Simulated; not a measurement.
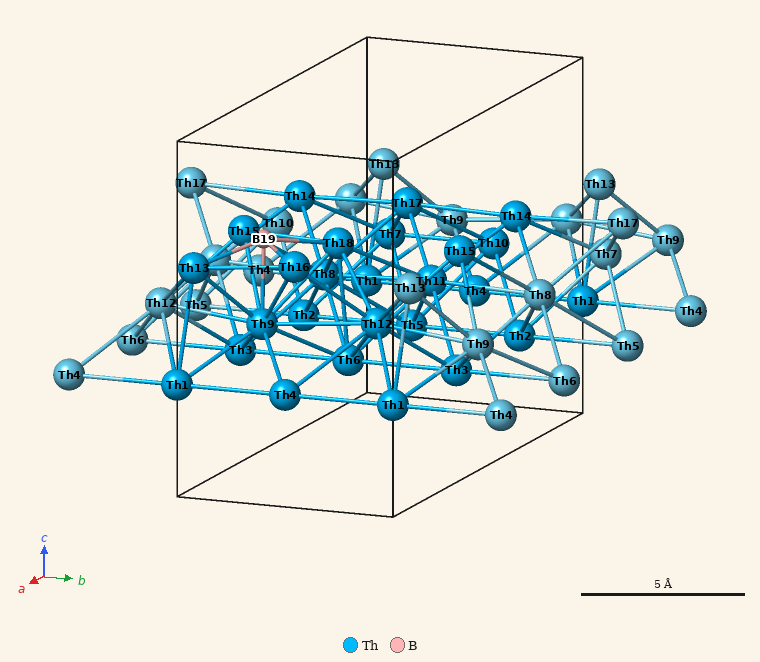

Fig. 1: The starting structure (ball-and-stick view of the cell of the calculation, with the vacuum cut short, seen slightly off an axis; neighbours outside the cell are drawn fainter; atoms are numbered from 1 in the order of the input). An atom can appear more than once, as a periodic image.

# Run report: Th$_{18}$B, molecular dynamics (part 1 of 3)

The run: molecular dynamics of Th$_{18}$B (slab, 19 atoms in the cell). Method and program: DFT PBE, scalar-relativistic, plane waves, PAW, no spin polarisation.

One setting was made poor on purpose. The input holds or restrains some coordinates. It belongs to a series of runs on one base structure; here: dynamics from the last frame of the run before. Figures and captions count atoms from 1; the log counts them from 0 in places.

The input:
```yaml
crystal:
  lattice:
    - [15.24, 0.0, 0.0]
    - [0.0, 7.184205, 0.0]
    - [0.0, 0.0, 14.592102]
  atoms:
    - { symbol: Th, position: [0.0, 0.0, 0.0685302] }
    - { symbol: Th, position: [0.3333333, 0.0, 0.0685302] }
    - { symbol: Th, position: [0.6666667, 0.0, 0.0685302] }
    - { symbol: Th, position: [0.0, 0.5, 0.0685302] }
    - { symbol: Th, position: [0.3333333, 0.5, 0.0685302] }
    - { symbol: Th, position: [0.6666667, 0.5, 0.0685302] }
    - { symbol: Th, position: [0.1939019, 0.27638562, 0.2261278] }
    - { symbol: Th, position: [0.50709303, 0.24628631, 0.20678333] }
    - { symbol: Th, position: [0.83766177, 0.25128488, 0.17423268] }
    - { symbol: Th, position: [0.1753047, 0.73983035, 0.22087706] }
    - { symbol: Th, position: [0.50563485, 0.74217197, 0.21510824] }
    - { symbol: Th, position: [0.82521713, 0.77088429, 0.19543775] }
    - { symbol: Th, position: [-0.02679532, 0.05395808, 0.31712731] }
    - { symbol: Th, position: [0.36453731, 0.00877764, 0.33384886] }
    - { symbol: Th, position: [0.69445327, 0.0406442, 0.33447998] }
    - { symbol: Th, position: [-0.02736541, 0.5192452, 0.33982156] }
    - { symbol: Th, position: [0.36618039, 0.50822252, 0.34095891] }
    - { symbol: Th, position: [0.69483207, 0.47747351, 0.32670042] }
    - { symbol: B, position: [0.83365591, 0.25452523, 0.3577357] }
basis:
  ecutwfc: 420.0
kpoints:
  mp_grid: { grid: [1, 3, 1] }
hamiltonian:
  xc: pbe
scf:
  occupations: { method: fermi_dirac, width: 0.05 }
  lower_state_search: "off"
  max_iter: 57
md:
  timestep: 1
  n_steps: 200
  ensemble: nvt_nose_hoover
  temperature: 1800.0
  initial_velocities: zero
  seed: 875150
  nose_hoover: { tau: 100.0, chain_length: 1 }
  constraints: [{ sites: [0, 1, 2, 3, 4, 5] }]
```

Hardware: 4 threads of Intel Xeon (Granite Rapids), 16 GiB of memory available, shared host.

Launch command:
```bash
dft run input.yaml --threads 4 --pin off --max-ram 10240MiB --backend cpu --events-out ev --progress --plain --runs-dir out
```

The program's output:
```
Warning: md: disabling space-group detection — thermal motion breaks the input geometry's symmetry, so no spatial operation reduces the k-mesh or symmetrises the density; time reversal is kept, so that k and −k are solved as one point where they differ and the mesh holds both, and exact exchange and, on two spinor components, a DFT+U term hold to it where the run has them: on two components no moment then forms, and a state that bears one, which a typed moment (crystal.atoms[].spin; refused beside efield: under a hybrid functional) reaches, can lie lower, under hf by electronvolts; crystal.symmetry.detect: false (a key that needs symmetry detection or time reversal refuses this as the deck is read) with time_reversal: false beside it drops time reversal too
Engine: dft, x86_64-unknown-linux-gnu
Pseudopotentials: kind: paw
Pseudopotential: Th, paw, valence charge 12, recommended cutoff 420 eV (normal), Th.paw
Pseudopotential: B, paw, valence charge 3, recommended cutoff 420 eV (normal), B.paw
Functional definition: PBE
  parameter kappa = 0.804
  parameter beta = 0.06672455060314922
  exchange = pbe_x(kappa = kappa, mu = beta*pi^2/3)
  correlation = pbe_c(beta = beta)
Crystal: 19 atoms, lattice volume = 1597.650 Å³
Basis set: ecut = 420 eV, 31187 PW (Γ), exchange–correlation on 216×100×200 points (8 copies of the dense FFT grid, shifted against one another)
Bands: 132, of which v1, the nominal top of the filled ones, is band 110 counted from 1 (109 counted from 0)
Symmetry: 1 space group operations
k-points: 2 of 3 (time reversal used)
Non-local potential: Th, projectors of the file, l = 0: 3, l = 1: 2, l = 2: 2, l = 3: 3
Non-local potential: B, projectors of the file, l = 0: 2, l = 1: 2, l = 2: 1
PAW form: soft (Blöchl's): semilocal exchange-correlation on the pseudo side does not see the compensation charge
PAW one-centre angular grid: Th, 590 points (default); XC on 64 Gauss nodes
PAW one-centre angular grid: B, 110 points (default); XC on 64 Gauss nodes
Initial density: superposition of atomic densities (neutral atoms: chi_scale 0, normalization atom), corrected by the library's trained network
Initial wavefunctions: pseudopotential atomic-orbital guess
Functional: x = pbe(κ = 0.804, μ = 0.2195149727645171), c = pbe(β = 0.06672455060314922)
SCF iter   1: F=—  HF=-238342.786615 eV  |F-HF|=—  |Δ(HF+E_count)|=         —  Δρ=4.62e-3  dr2=2.15e0  ethr=1.77e-3  ⟨swp⟩=11.5  Hψ=1588  notcnv=0
preconditioner: auto → LDOS  [metal: Δε(μ)=0.080 eV  Ē_g=1.811 eV  σ=0.050 eV  W_gap=0.38  n_scr=200 (ndim 8)  ℏωp=8.0 eV  f_vac=0.426  D(μ)=30.18/eV (n_scr^D=168)  β→1.0]
SCF iter   2: F=—  HF=-238342.758312 eV  |F-HF|=—  |Δ(HF+E_count)|=   2.83e-2  Δρ=2.22e-3  dr2=4.90e-1  ethr=9.83e-4  ⟨swp⟩=5.5  Hψ=468  notcnv=0
SCF iter   3: F=—  HF=-238342.733113 eV  |F-HF|=—  |Δ(HF+E_count)|=   2.52e-2  Δρ=8.10e-4  dr2=4.43e-2  ethr=2.24e-4  ⟨swp⟩=5.5  Hψ=407  notcnv=0
SCF iter   4: F=—  HF=-238342.731378 eV  |F-HF|=—  |Δ(HF+E_count)|=   1.73e-3  Δρ=3.17e-4  dr2=5.52e-3  ethr=2.02e-5  ⟨swp⟩=2.5  Hψ=500  notcnv=0
SCF iter   5: F=—  HF=-238342.731124 eV  |F-HF|=—  |Δ(HF+E_count)|=   2.55e-4  Δρ=1.17e-4  dr2=6.98e-4  ethr=2.52e-6  ⟨swp⟩=2.0  Hψ=426  notcnv=0
SCF iter   6: F=—  HF=-238342.731161 eV  |F-HF|=—  |Δ(HF+E_count)|=   3.70e-5  Δρ=4.02e-5  dr2=6.49e-5  ethr=3.19e-7  ⟨swp⟩=3.0  Hψ=432  notcnv=0
SCF iter   7: F=—  HF=-238342.731184 eV  |F-HF|=—  |Δ(HF+E_count)|=   2.35e-5  Δρ=1.79e-5  dr2=1.71e-5  ethr=2.96e-8  ⟨swp⟩=4.0  Hψ=548  notcnv=0
SCF iter   8: F=—  HF=-238342.730418 eV  |F-HF|=—  |Δ(HF+E_count)|=   7.66e-4  Δρ=7.16e-6  dr2=2.38e-6  ethr=7.82e-9  ⟨swp⟩=2.0  Hψ=407  notcnv=0
SCF iter   9: F=—  HF=-238342.730418 eV  |F-HF|=—  |Δ(HF+E_count)|=   6.26e-7  Δρ=3.43e-6  dr2=5.96e-7  ethr=1.09e-9  ⟨swp⟩=3.0  Hψ=434  notcnv=0
SCF iter  10: F=—  HF=-238342.730418 eV  |F-HF|=—  |Δ(HF+E_count)|=   6.78e-8  Δρ=1.50e-6  dr2=8.48e-8  ethr=2.72e-10  ⟨swp⟩=2.0  Hψ=415  notcnv=0
SCF iter  11: F=-238342.730418 eV  HF=-238342.730418 eV  |F-HF|=2.74e-9  |Δ(HF+E_count)|=   2.94e-8  Δρ=5.19e-7  dr2=1.24e-8  ethr=8.68e-12  ⟨swp⟩=7.0  Hψ=1051  notcnv=0
SCF 1 converged in 11 iterations: F = -238342.730418 eV  dr2 = 1.24e-8
  greatest PAW one-centre occupation: 0.980 electrons in one spin orbital (limit 2), on the Th atom at site 0 (counted from 0), in its partial waves of l = 0
md step     0: t =     0.00 fs  T =     0.0 K  F+E_penalty+E_count = -238342.73041849 eV  E_kin = 0.000000 eV  conserved = -238342.73041849 eV  (11 SCF iters)
Initial density: handed on by an earlier stage of this run
Initial wavefunctions: those handed on with the density
iter 1 solved again at ethr=2.75e-10 eV; its pass at ethr=3.10e-3 eV (dr2=6.01e-7 eV) is discarded
SCF iter   1: F=—  HF=-238342.730739 eV  |F-HF|=—  |Δ(HF+E_count)|=         —  Δρ=3.77e-6  dr2=1.02e-6  ethr=2.75e-10  ⟨swp⟩=14.5  Hψ=1605  notcnv=0
preconditioner: auto → LDOS  [metal: Δε(μ)=0.070 eV  Ē_g=1.795 eV  σ=0.050 eV  W_gap=0.34  n_scr=200 (ndim 8)  ℏωp=8.0 eV  f_vac=0.428  D(μ)=31.88/eV (n_scr^D=176)  β→1.0]
SCF iter   2: F=—  HF=-238342.730742 eV  |F-HF|=—  |Δ(HF+E_count)|=   2.87e-6  Δρ=2.81e-6  dr2=3.31e-7  ethr=2.75e-10  ⟨swp⟩=3.0  Hψ=520  notcnv=0
SCF iter   3: F=—  HF=-238342.730742 eV  |F-HF|=—  |Δ(HF+E_count)|=   3.55e-8  Δρ=6.14e-7  dr2=2.00e-8  ethr=1.51e-10  ⟨swp⟩=2.0  Hψ=454  notcnv=0
SCF iter   4: F=-238342.730742 eV  HF=-238342.730742 eV  |F-HF|=1.02e-9  |Δ(HF+E_count)|=  3.20e-10  Δρ=2.10e-7  dr2=2.14e-9  ethr=8.68e-12  ⟨swp⟩=5.0  Hψ=810  notcnv=0
SCF 2 converged in 4 iterations: F = -238342.730742 eV  dr2 = 2.14e-9
md step     1: t =     1.00 fs  T =     0.2 K  F+E_penalty+E_count = -238342.73074232 eV  E_kin = 0.000324 eV  conserved = -238342.73041859 eV  (4 SCF iters)
[... from here on the SCF iterations and repeated set-up lines of each step are left out, up to the last step ...]
SCF 3 converged in 4 iterations: F = -238342.731712 eV  dr2 = 1.52e-8
md step     2: t =     2.00 fs  T =     0.8 K  F+E_penalty+E_count = -238342.73171227 eV  E_kin = 0.001294 eV  conserved = -238342.73041882 eV  (4 SCF iters)
md step     3: t =     3.00 fs  T =     1.7 K  F+E_penalty+E_count = -238342.73332380 eV  E_kin = 0.002906 eV  conserved = -238342.73041929 eV  (5 SCF iters)
md step     4: t =     4.00 fs  T =     3.1 K  F+E_penalty+E_count = -238342.73556922 eV  E_kin = 0.005154 eV  conserved = -238342.73041996 eV  (5 SCF iters)
md step     5: t =     5.00 fs  T =     4.8 K  F+E_penalty+E_count = -238342.73843798 eV  E_kin = 0.008027 eV  conserved = -238342.73042083 eV  (3 SCF iters)
md step     6: t =     6.00 fs  T =     6.9 K  F+E_penalty+E_count = -238342.74191656 eV  E_kin = 0.011516 eV  conserved = -238342.73042190 eV  (3 SCF iters)
md step     7: t =     7.00 fs  T =     9.3 K  F+E_penalty+E_count = -238342.74598868 eV  E_kin = 0.015604 eV  conserved = -238342.73042313 eV  (3 SCF iters)
md step     8: t =     8.00 fs  T =    12.1 K  F+E_penalty+E_count = -238342.75063538 eV  E_kin = 0.020277 eV  conserved = -238342.73042453 eV  (2 SCF iters)
md step     9: t =     9.00 fs  T =    15.2 K  F+E_penalty+E_count = -238342.75583517 eV  E_kin = 0.025514 eV  conserved = -238342.73042610 eV  (3 SCF iters)
md step    10: t =    10.00 fs  T =    18.6 K  F+E_penalty+E_count = -238342.76156416 eV  E_kin = 0.031295 eV  conserved = -238342.73042786 eV  (6 SCF iters)
md step    11: t =    11.00 fs  T =    22.4 K  F+E_penalty+E_count = -238342.76779631 eV  E_kin = 0.037597 eV  conserved = -238342.73042975 eV  (3 SCF iters)
md step    12: t =    12.00 fs  T =    26.4 K  F+E_penalty+E_count = -238342.77450355 eV  E_kin = 0.044397 eV  conserved = -238342.73043168 eV  (2 SCF iters)
md step    13: t =    13.00 fs  T =    30.7 K  F+E_penalty+E_count = -238342.78165610 eV  E_kin = 0.051667 eV  conserved = -238342.73043370 eV  (3 SCF iters)
md step    14: t =    14.00 fs  T =    35.3 K  F+E_penalty+E_count = -238342.78922264 eV  E_kin = 0.059380 eV  conserved = -238342.73043580 eV  (3 SCF iters)
md step    15: t =    15.00 fs  T =    40.2 K  F+E_penalty+E_count = -238342.79717059 eV  E_kin = 0.067509 eV  conserved = -238342.73043795 eV  (2 SCF iters)
md step    16: t =    16.00 fs  T =    45.2 K  F+E_penalty+E_count = -238342.80546644 eV  E_kin = 0.076024 eV  conserved = -238342.73044015 eV  (3 SCF iters)
md step    17: t =    17.00 fs  T =    50.5 K  F+E_penalty+E_count = -238342.81407598 eV  E_kin = 0.084894 eV  conserved = -238342.73044237 eV  (2 SCF iters)
md step    18: t =    18.00 fs  T =    56.0 K  F+E_penalty+E_count = -238342.82296469 eV  E_kin = 0.094091 eV  conserved = -238342.73044461 eV  (3 SCF iters)
md step    19: t =    19.00 fs  T =    61.6 K  F+E_penalty+E_count = -238342.83209799 eV  E_kin = 0.103584 eV  conserved = -238342.73044686 eV  (3 SCF iters)
md step    20: t =    20.00 fs  T =    67.5 K  F+E_penalty+E_count = -238342.84144165 eV  E_kin = 0.113343 eV  conserved = -238342.73044899 eV  (7 SCF iters)
md step    21: t =    21.00 fs  T =    73.4 K  F+E_penalty+E_count = -238342.85096212 eV  E_kin = 0.123340 eV  conserved = -238342.73045098 eV  (3 SCF iters)
md step    22: t =    22.00 fs  T =    79.5 K  F+E_penalty+E_count = -238342.86062685 eV  E_kin = 0.133547 eV  conserved = -238342.73045293 eV  (3 SCF iters)
md step    23: t =    23.00 fs  T =    85.7 K  F+E_penalty+E_count = -238342.87040465 eV  E_kin = 0.143937 eV  conserved = -238342.73045483 eV  (2 SCF iters)
md step    24: t =    24.00 fs  T =    91.9 K  F+E_penalty+E_count = -238342.88026608 eV  E_kin = 0.154486 eV  conserved = -238342.73045660 eV  (3 SCF iters)
md step    25: t =    25.00 fs  T =    98.3 K  F+E_penalty+E_count = -238342.89018373 eV  E_kin = 0.165171 eV  conserved = -238342.73045822 eV  (2 SCF iters)
md step    26: t =    26.00 fs  T =   104.7 K  F+E_penalty+E_count = -238342.90013257 eV  E_kin = 0.175970 eV  conserved = -238342.73045964 eV  (3 SCF iters)
md step    27: t =    27.00 fs  T =   111.2 K  F+E_penalty+E_count = -238342.91009019 eV  E_kin = 0.186868 eV  conserved = -238342.73046076 eV  (2 SCF iters)
md step    28: t =    28.00 fs  T =   117.7 K  F+E_penalty+E_count = -238342.92003717 eV  E_kin = 0.197847 eV  conserved = -238342.73046177 eV  (3 SCF iters)
md step    29: t =    29.00 fs  T =   124.3 K  F+E_penalty+E_count = -238342.92995720 eV  E_kin = 0.208897 eV  conserved = -238342.73046247 eV  (2 SCF iters)
md step    30: t =    30.00 fs  T =   130.9 K  F+E_penalty+E_count = -238342.93983737 eV  E_kin = 0.220009 eV  conserved = -238342.73046281 eV  (7 SCF iters)
md step    31: t =    31.00 fs  T =   137.6 K  F+E_penalty+E_count = -238342.94966818 eV  E_kin = 0.231178 eV  conserved = -238342.73046295 eV  (3 SCF iters)
md step    32: t =    32.00 fs  T =   144.3 K  F+E_penalty+E_count = -238342.95944379 eV  E_kin = 0.242402 eV  conserved = -238342.73046300 eV  (3 SCF iters)
md step    33: t =    33.00 fs  T =   151.0 K  F+E_penalty+E_count = -238342.96916194 eV  E_kin = 0.253682 eV  conserved = -238342.73046297 eV  (3 SCF iters)
md step    34: t =    34.00 fs  T =   157.7 K  F+E_penalty+E_count = -238342.97882401 eV  E_kin = 0.265026 eV  conserved = -238342.73046269 eV  (2 SCF iters)
md step    35: t =    35.00 fs  T =   164.5 K  F+E_penalty+E_count = -238342.98843495 eV  E_kin = 0.276442 eV  conserved = -238342.73046222 eV  (4 SCF iters)
md step    36: t =    36.00 fs  T =   171.4 K  F+E_penalty+E_count = -238342.99800309 eV  E_kin = 0.287943 eV  conserved = -238342.73046149 eV  (2 SCF iters)
md step    37: t =    37.00 fs  T =   178.3 K  F+E_penalty+E_count = -238343.00754009 eV  E_kin = 0.299545 eV  conserved = -238342.73046057 eV  (3 SCF iters)
md step    38: t =    38.00 fs  T =   185.2 K  F+E_penalty+E_count = -238343.01706066 eV  E_kin = 0.311268 eV  conserved = -238342.73045948 eV  (2 SCF iters)
md step    39: t =    39.00 fs  T =   192.3 K  F+E_penalty+E_count = -238343.02658236 eV  E_kin = 0.323135 eV  conserved = -238342.73045827 eV  (3 SCF iters)
md step    40: t =    40.00 fs  T =   199.5 K  F+E_penalty+E_count = -238343.03612534 eV  E_kin = 0.335169 eV  conserved = -238342.73045683 eV  (7 SCF iters)
```

Cost: the PBE dynamics run behind this (19 atoms in its input) took 15 min (wall time) on 4 threads of Intel Xeon 6975P-C (Granite Rapids). The machine was shared with other jobs. The program was a development build.
